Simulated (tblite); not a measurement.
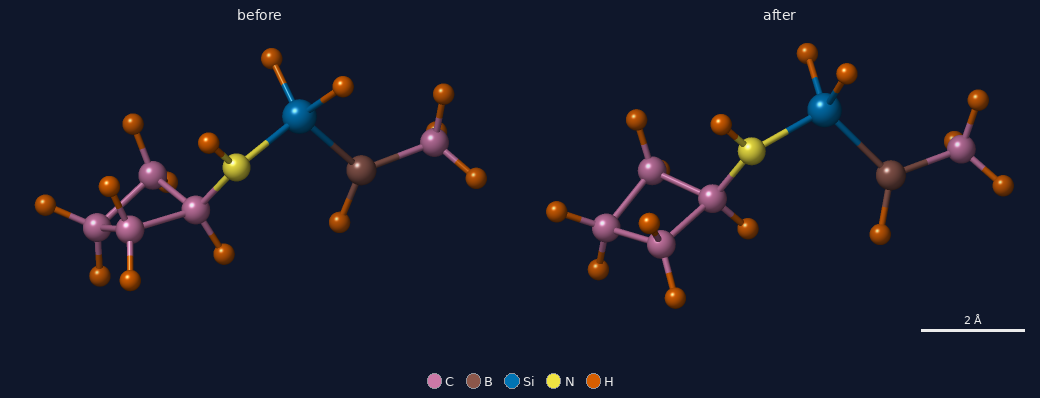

The structure of C₅H₁₄BNSi before (left) and after (right) a relaxation, at one scale.

A ball-and-stick model, seen from a free direction.

Computed with tblite 0.8.0, GFN2-xTB geometry optimisation, gas phase. 

> Describe what moved and what it gained.

After 138 geometry steps the energy has fallen by 78.3 kJ/mol. The largest move after the best rigid fit is that of an H atom, 0.85 Å. By element the largest moves are H 0.85 Å, N 0.45 Å, C 0.41 Å, B 0.34 Å, Si 0.18 Å. Among the contacts that change: C–C 1.503 → 1.549 Å, N–Si 1.768 → 1.732 Å, H–N 1.041 → 1.010 Å, H–Si 1.460 → 1.491 Å. Bond angles that change, for instance: B–Si–H 105.2° → 115.4°, B–C–H 106.5° → 114.7°, Si–N–C 115.8° → 123.9°. Among other motions, torsion angles change about C–N by about 30°, B–Si by about 20°, B–C by about 20°. The run took 1.9 s on 1 thread of Arm Neoverse N1, on a shared host.
